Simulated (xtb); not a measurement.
# Geometry relaxation of C₄H₈OSi (part 4 of 5)

C₄H₈OSi; GFN1-xTB (xtb 6.7.1). The geometry comes from this level: GFN2-xTB.

Geometry of the input (Å):
```
O  -1.8887  -0.9049  1.2381
C  -0.9121  -0.2887  0.9138
C  0.3753  0.0782  1.6233
C  0.7429  0.9518  0.4120
C  -0.4985  0.4242  -0.3370
Si -0.1473  -0.7888  -1.7690
H  1.0287  -0.7781  1.7843
H  0.2409  0.5939  2.5724
H  1.7015  0.7211  -0.0496
H  0.7031  2.0190  0.6221
H  -1.2094  1.1790  -0.6725
H  0.8047  -1.7961  -1.2966
H  0.4603  -0.0089  -2.8499
H  -1.4014  -1.4016  -2.1914
```

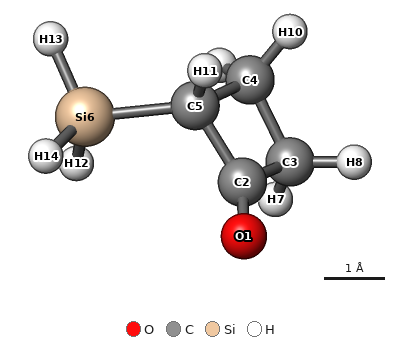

**Figure 1.** The geometry at step 9 of the log (ball-and-stick view, seen at a tilt; atoms are numbered from 1 in the order of the input).

## Output, continued
```
           -------------------------------------------------
          |               Frequency Printout                |
           -------------------------------------------------
 projected vibrational frequencies (cm⁻¹)
eigval :       -0.00    -0.00    -0.00     0.00     0.00     0.00
eigval :       66.83    93.09   107.97   189.93   423.68   452.78
eigval :      522.12   557.47   629.22   705.03   729.55   805.86
eigval :      839.69   852.75   879.53   903.36   973.78  1003.54
eigval :     1033.90  1057.48  1066.46  1159.28  1171.73  1200.18
eigval :     1230.67  1396.37  1452.80  1870.99  2210.11  2213.81
eigval :     2232.64  2936.21  3020.84  3031.85  3058.89  3071.01
 reduced masses (amu)
   1: 16.17   2: 21.02   3: 13.26   4: 10.35   5: 17.41   6: 17.03   7: 12.95   8: 10.84
   9:  3.93  10: 10.57  11: 11.21  12:  8.29  13:  7.20  14:  6.25  15: 11.59  16: 12.18
Molecule has no symmetry elements
It seems to be the C1 point group
  17:  3.44  18:  2.99  19:  2.04  20:  1.95  21:  2.46  22:  7.33  23:  5.40  24:  6.00
  25:  8.90  26: 10.15  27:  7.02  28:  3.14  29:  4.75  30:  6.89  31:  5.61  32:  2.27
  33:  2.17  34: 13.41  35:  1.44  36:  2.04  37:  1.95  38:  1.81  39:  1.63  40:  1.54
  41:  1.96  42:  2.03
 IR intensities (km·mol⁻¹)
   1:  3.49   2:  0.18   3:  1.42   4:  0.85   5:  0.30   6:  1.39   7:  7.10   8:  0.74
   9:  0.40  10:  3.00  11: 18.26  12: 24.35  13: 77.65  14: 94.80  15:117.43  16: 12.90
  17: 54.31  18:634.90  19:265.97  20:242.10  21: 74.67  22: 16.84  23:  3.95  24: 23.94
  25: 19.82  26:261.14  27: 93.53  28:  0.72  29:  7.70  30: 25.48  31: 11.38  32: 22.77
  33:  3.70  34:630.75  35:115.72  36:337.39  37:279.27  38:  2.91  39: 15.81  40:  2.36
  41:  3.82  42: 12.90
 Raman intensities (Ä⁴*amu⁻¹)
   1:  0.00   2:  0.00   3:  0.00   4:  0.00   5:  0.00   6:  0.00   7:  0.00   8:  0.00
   9:  0.00  10:  0.00  11:  0.00  12:  0.00  13:  0.00  14:  0.00  15:  0.00  16:  0.00
  17:  0.00  18:  0.00  19:  0.00  20:  0.00  21:  0.00  22:  0.00  23:  0.00  24:  0.00
  25:  0.00  26:  0.00  27:  0.00  28:  0.00  29:  0.00  30:  0.00  31:  0.00  32:  0.00
  33:  0.00  34:  0.00  35:  0.00  36:  0.00  37:  0.00  38:  0.00  39:  0.00  40:  0.00
  41:  0.00  42:  0.00
 output can be read by thermo (or use thermo option).
 writing <g98.out> molden fake output.
 recommended (thermochemical) frequency scaling factor: 1.0
           -------------------------------------------------
          |             Thermodynamic Functions             |
           -------------------------------------------------

c1  symmetry found (for desy threshold:  0.10E+00) used in thermo

          ...................................................
          :                      SETUP                      :
          :.................................................:
          :  # frequencies                          36      :
          :  # imaginary freq.                       0      :
          :  linear?                             false      :
          :  only rotor calc.                    false      :
          :  symmetry                               c1      :
          :  rotational number                       1      :
          :  scaling factor                  1.0000000      :
          :  rotor cutoff                   50.0000000 cm⁻¹ :
          :  imag. cutoff                  -20.0000000 cm⁻¹ :
          :.................................................:

    mode    ω/cm⁻¹     T·S(HO)/kcal·mol⁻¹    T·S(FR)/kcal·mol⁻¹   T·S(vib)
   ------------------------------------------------------------------------
       1     66.83    -1.26554 ( 76.14%)    -0.97026 ( 23.86%)    -1.19509
       2     93.09    -1.07154 ( 92.32%)    -0.87216 (  7.68%)    -1.05622
       3    107.97    -0.98540 ( 95.60%)    -0.82827 (  4.40%)    -0.97849
       4    189.93    -0.66444 ( 99.52%)    -0.66106 (  0.48%)    -0.66442
   ------------------------------------------------------------------------

   temp. (K)  partition function   enthalpy   heat capacity  entropy
                                   cal/mol     cal/K/mol   cal/K/mol   J/K/mol
 298.15  VIB   79.4                 2959.151     20.680     18.309
         ROT  0.213E+06              888.752      2.981     27.367
         INT  0.170E+08             3847.903     23.660     45.676
         TR   0.970E+27             1481.254      4.968     39.706
         TOT                        5329.1569    28.6286    85.3812   357.2351

       T/K    H(0)-H(T)+PV         H(T)/Eh          T*S/Eh         G(T)/Eh
   ------------------------------------------------------------------------
    298.15    0.849255E-02    0.111355E+00    0.405674E-01    0.707876E-01
   ------------------------------------------------------------------------

         :::::::::::::::::::::::::::::::::::::::::::::::::::::
         ::                  THERMODYNAMIC                  ::
         :::::::::::::::::::::::::::::::::::::::::::::::::::::
         :: total free energy         -19.233449128146 Eh   ::
         ::.................................................::
         :: total energy              -19.304236769973 Eh   ::
         :: zero point energy           0.102862468823 Eh   ::
         :: G(RRHO) w/o ZPVE           -0.032074826996 Eh   ::
         :: G(RRHO) contrib.            0.070787641827 Eh   ::
         :::::::::::::::::::::::::::::::::::::::::::::::::::::

optimized geometry written to: xtbopt.xyz

           -------------------------------------------------
          | TOTAL ENERGY              -19.304236769973 Eh   |
          | TOTAL ENTHALPY            -19.192881748995 Eh   |
          | TOTAL FREE ENERGY         -19.233449128146 Eh   |
          | GRADIENT NORM               0.000030905665 Eh/α |
          | HOMO-LUMO GAP               4.192818645964 eV   |
           -------------------------------------------------

------------------------------------------------------------------------
------------------------------------------------------------------------
 total:
 *  cpu-time:     0 d,  0 h,  0 min,  2.887 sec
 * ratio c/w:     0.994 speedup
 SCF:
 *  cpu-time:     0 d,  0 h,  0 min,  0.037 sec
 * ratio c/w:     1.000 speedup
 ANC optimizer:
 *  cpu-time:     0 d,  0 h,  0 min,  0.473 sec
 * ratio c/w:     0.971 speedup
 analytical hessian:
 *  cpu-time:     0 d,  0 h,  0 min,  2.355 sec
 * ratio c/w:     0.999 speedup
```

## File vibspectrum
```
$vibrational spectrum
#  mode     symmetry     wave number   IR intensity    selection rules
#                         cm**(-1)      (km*mol⁻¹)        IR
     1                      -0.00         0.00000          -
     2                      -0.00         0.00000          -
     3                      -0.00         0.00000          -
     4                       0.00         0.00000          -
     5                       0.00         0.00000          -
     6                       0.00         0.00000          -
     7        a             66.83         7.09669         YES
     8        a             93.09         0.73555         YES
     9        a            107.97         0.40313         YES
    10        a            189.93         2.99682         YES
    11        a            423.68        18.25512         YES
    12        a            452.78        24.34673         YES
    13        a            522.12        77.65028         YES
    14        a            557.47        94.79670         YES
    15        a            629.22       117.42543         YES
    16        a            705.03        12.89954         YES
    17        a            729.55        54.30808         YES
    18        a            805.86       634.89661         YES
    19        a            839.69       265.97359         YES
    20        a            852.75       242.09636         YES
    21        a            879.53        74.67327         YES
    22        a            903.36        16.83672         YES
    23        a            973.78         3.94871         YES
    24        a           1003.54        23.93664         YES
    25        a           1033.90        19.81799         YES
    26        a           1057.48       261.13513         YES
    27        a           1066.46        93.52898         YES
    28        a           1159.28         0.71627         YES
    29        a           1171.73         7.69505         YES
    30        a           1200.18        25.48334         YES
    31        a           1230.67        11.37608         YES
    32        a           1396.37        22.77211         YES
    33        a           1452.80         3.70479         YES
    34        a           1870.99       630.74563         YES
    35        a           2210.11       115.71545         YES
    36        a           2213.81       337.39257         YES
    37        a           2232.64       279.26941         YES
    38        a           2936.21         2.90622         YES
    39        a           3020.84        15.80763         YES
    40        a           3031.85         2.36206         YES
    41        a           3058.89         3.81701         YES
    42        a           3071.01        12.89721         YES
$end
```

## File xtbopt.xyz
```
14
 energy: -19.304236769973 gnorm: 0.000030885152 xtb: 6.7.1
O           -1.88939074962299       -0.89674605191160        1.27508654099272
C           -0.90904637285697       -0.30329200575574        0.94158913976209
C            0.35731629031760        0.10982984874087        1.66779966634949
C            0.76218173108326        0.92388996195084        0.42460860490693
C           -0.48425230533379        0.37806590505634       -0.34953459449813
Si          -0.14292665679975       -0.78038714998874       -1.82593471640043
H            1.01395621482608       -0.73165868100899        1.89241531282339
H            0.18718126299299        0.68390352667579        2.57864242197457
H            1.73274117868318        0.65263842357549        0.00181738228414
H            0.72922139583498        2.00235824887684        0.57989161578818
H           -1.20652488922272        1.16561951865711       -0.60622286399143
H            0.81908016158451       -1.79090142631889       -1.41913618521321
H            0.41509818235781       -0.00708500092283       -2.92257147138293
H           -1.38461544384418       -1.40623511773117       -2.23845085346522
```

## Standard error
```
normal termination of xtb
```

## Trajectory as extended XYZ (Å, eV, eV/Å), 14 of the 17 frames kept, from step=0 to step=16
```
14
Properties=species:S:1:pos:R:3 step=0 energy=-525.26270
O    -1.8887   -0.9049    1.2381
C    -0.9121   -0.2887    0.9138
C     0.3753    0.0782    1.6233
C     0.7429    0.9518    0.4120
C    -0.4985    0.4242   -0.3370
Si   -0.1473   -0.7888   -1.7690
H     1.0287   -0.7781    1.7843
H     0.2409    0.5939    2.5724
H     1.7015    0.7211   -0.0496
H     0.7031    2.0190    0.6221
H    -1.2094    1.1790   -0.6725
H     0.8047   -1.7961   -1.2966
H     0.4603   -0.0089   -2.8499
H    -1.4014   -1.4016   -2.1914
14
Properties=species:S:1:pos:R:3 step=1 energy=-525.28510
O    -1.8889   -0.8974    1.2490
C    -0.9145   -0.2859    0.9210
C     0.3757    0.0779    1.6325
C     0.7422    0.9542    0.4209
C    -0.5053    0.4250   -0.3426
Si   -0.1418   -0.7845   -1.7798
H     1.0324   -0.7789    1.7896
H     0.2429    0.6002    2.5797
H     1.7086    0.7243   -0.0345
H     0.6977    2.0229    0.6321
H    -1.2226    1.1942   -0.6543
H     0.7975   -1.8014   -1.3263
H     0.4592   -0.0448   -2.8822
H    -1.3832   -1.4058   -2.2052
14
Properties=species:S:1:pos:R:3 step=2 energy=-525.29127
O    -1.8902   -0.8931    1.2566
C    -0.9136   -0.2917    0.9240
C     0.3741    0.0801    1.6379
C     0.7467    0.9527    0.4239
C    -0.5026    0.4166   -0.3508
Si   -0.1407   -0.7868   -1.7941
H     1.0320   -0.7754    1.7987
H     0.2372    0.6100    2.5809
H     1.7182    0.7242   -0.0251
H     0.6936    2.0226    0.6305
H    -1.2236    1.1979   -0.6357
H     0.7951   -1.7975   -1.3351
H     0.4551   -0.0536   -2.8967
H    -1.3813   -1.4059   -2.2151
14
Properties=species:S:1:pos:R:3 step=4 energy=-525.29381
O    -1.8942   -0.8837    1.2680
C    -0.9114   -0.2963    0.9312
C     0.3699    0.0894    1.6469
C     0.7515    0.9456    0.4244
C    -0.4935    0.4009   -0.3552
Si   -0.1401   -0.7851   -1.8072
H     1.0272   -0.7638    1.8195
H     0.2250    0.6270    2.5838
H     1.7245    0.7111   -0.0140
H     0.6924    2.0174    0.6139
H    -1.2172    1.1852   -0.6148
H     0.8008   -1.7979   -1.3593
H     0.4476   -0.0455   -2.9105
H    -1.3825   -1.4045   -2.2268
14
Properties=species:S:1:pos:R:3 step=5 energy=-525.29423
O    -1.8964   -0.8795    1.2732
C    -0.9110   -0.2971    0.9351
C     0.3673    0.0945    1.6514
C     0.7527    0.9409    0.4239
C    -0.4903    0.3932   -0.3543
Si   -0.1399   -0.7843   -1.8116
H     1.0245   -0.7574    1.8318
H     0.2200    0.6373    2.5849
H     1.7261    0.7003   -0.0095
H     0.6964    2.0144    0.6045
H    -1.2153    1.1760   -0.6112
H     0.8056   -1.7987   -1.3740
H     0.4430   -0.0354   -2.9126
H    -1.3826   -1.4043   -2.2315
14
Properties=species:S:1:pos:R:3 step=6 energy=-525.29452
O    -1.8977   -0.8777    1.2763
C    -0.9116   -0.2968    0.9376
C     0.3660    0.0967    1.6541
C     0.7530    0.9379    0.4236
C    -0.4902    0.3893   -0.3524
Si   -0.1396   -0.7841   -1.8138
H     1.0229   -0.7543    1.8394
H     0.2180    0.6437    2.5851
H     1.7262    0.6925   -0.0085
H     0.7013    2.0125    0.5998
H    -1.2156    1.1716   -0.6127
H     0.8089   -1.7978   -1.3823
H     0.4399   -0.0285   -2.9122
H    -1.3814   -1.4050   -2.2342
14
Properties=species:S:1:pos:R:3 step=7 energy=-525.29472
O    -1.8993   -0.8757    1.2811
C    -0.9127   -0.2965    0.9407
C     0.3645    0.0990    1.6574
C     0.7541    0.9341    0.4233
C    -0.4905    0.3851   -0.3507
Si   -0.1391   -0.7836   -1.8167
H     1.0208   -0.7512    1.8489
H     0.2149    0.6516    2.5849
H     1.7266    0.6831   -0.0079
H     0.7068    2.0097    0.5947
H    -1.2153    1.1683   -0.6136
H     0.8132   -1.7960   -1.3917
H     0.4354   -0.0213   -2.9125
H    -1.3794   -1.4064   -2.2379
14
Properties=species:S:1:pos:R:3 step=9 energy=-525.29489
O    -1.9004   -0.8748    1.2864
C    -0.9139   -0.2969    0.9441
C     0.3623    0.1021    1.6613
C     0.7566    0.9280    0.4225
C    -0.4906    0.3801   -0.3493
Si   -0.1391   -0.7824   -1.8204
H     1.0172   -0.7465    1.8637
H     0.2084    0.6636    2.5828
H     1.7277    0.6690   -0.0068
H     0.7147    2.0048    0.5873
H    -1.2133    1.1655   -0.6123
H     0.8194   -1.7921   -1.4035
H     0.4282   -0.0112   -2.9137
H    -1.3772   -1.4092   -2.2420
14
Properties=species:S:1:pos:R:3 step=10 energy=-525.29493
O    -1.8998   -0.8765    1.2867
C    -0.9138   -0.2977    0.9448
C     0.3611    0.1037    1.6629
C     0.7579    0.9255    0.4223
C    -0.4900    0.3786   -0.3492
Si   -0.1397   -0.7816   -1.8221
H     1.0156   -0.7437    1.8710
H     0.2043    0.6692    2.5815
H     1.7285    0.6627   -0.0058
H     0.7188    2.0028    0.5841
H    -1.2120    1.1649   -0.6106
H     0.8216   -1.7899   -1.4081
H     0.4248   -0.0077   -2.9150
H    -1.3772   -1.4103   -2.2428
14
Properties=species:S:1:pos:R:3 step=11 energy=-525.29497
O    -1.8983   -0.8803    1.2855
C    -0.9133   -0.2989    0.9448
C     0.3596    0.1056    1.6647
C     0.7594    0.9235    0.4224
C    -0.4891    0.3775   -0.3490
Si   -0.1401   -0.7808   -1.8235
H     1.0142   -0.7401    1.8790
H     0.1991    0.6751    2.5801
H     1.7295    0.6565   -0.0043
H     0.7234    2.0013    0.5811
H    -1.2105    1.1648   -0.6085
H     0.8231   -1.7887   -1.4127
H     0.4206   -0.0050   -2.9170
H    -1.3777   -1.4104   -2.2427
14
Properties=species:S:1:pos:R:3 step=12 energy=-525.29501
O    -1.8951   -0.8869    1.2822
C    -0.9119   -0.3009    0.9443
C     0.3579    0.1083    1.6670
C     0.7613    0.9215    0.4229
C    -0.4872    0.3766   -0.3491
Si   -0.1416   -0.7800   -1.8257
H     1.0129   -0.7351    1.8891
H     0.1920    0.6823    2.5787
H     1.7311    0.6498   -0.0015
H     0.7290    2.0000    0.5782
H    -1.2084    1.1647   -0.6063
H     0.8237   -1.7871   -1.4182
H     0.4160   -0.0029   -2.9199
H    -1.3798   -1.4103   -2.2417
14
Properties=species:S:1:pos:R:3 step=14 energy=-525.29504
O    -1.8910   -0.8944    1.2771
C    -0.9099   -0.3028    0.9425
C     0.3570    0.1099    1.6681
C     0.7624    0.9224    0.4241
C    -0.4849    0.3772   -0.3493
Si   -0.1426   -0.7800   -1.8263
H     1.0130   -0.7317    1.8937
H     0.1872    0.6851    2.5783
H     1.7324    0.6495    0.0012
H     0.7309    2.0010    0.5783
H    -1.2067    1.1652   -0.6057
H     0.8214   -1.7890   -1.4203
H     0.4139   -0.0047   -2.9223
H    -1.3830   -1.4079   -2.2394
14
Properties=species:S:1:pos:R:3 step=15 energy=-525.29504
O    -1.8900   -0.8958    1.2759
C    -0.9094   -0.3030    0.9419
C     0.3572    0.1098    1.6679
C     0.7622    0.9234    0.4244
C    -0.4846    0.3778   -0.3494
Si   -0.1427   -0.7802   -1.8260
H     1.0136   -0.7318    1.8926
H     0.1874    0.6842    2.5785
H     1.7326    0.6516    0.0016
H     0.7298    2.0019    0.5794
H    -1.2067    1.1655   -0.6061
H     0.8199   -1.7902   -1.4194
H     0.4148   -0.0062   -2.9224
H    -1.3840   -1.4068   -2.2388
14
Properties=species:S:1:pos:R:3 step=16 energy=-525.29504
O    -1.8894   -0.8968    1.2751
C    -0.9091   -0.3033    0.9416
C     0.3573    0.1098    1.6678
C     0.7622    0.9239    0.4246
C    -0.4843    0.3781   -0.3495
Si   -0.1429   -0.7804   -1.8259
H     1.0139   -0.7317    1.8924
H     0.1872    0.6839    2.5786
H     1.7327    0.6526    0.0018
H     0.7292    2.0024    0.5799
H    -1.2065    1.1656   -0.6062
H     0.8191   -1.7909   -1.4191
H     0.4151   -0.0071   -2.9226
H    -1.3846   -1.4062   -2.2385
```
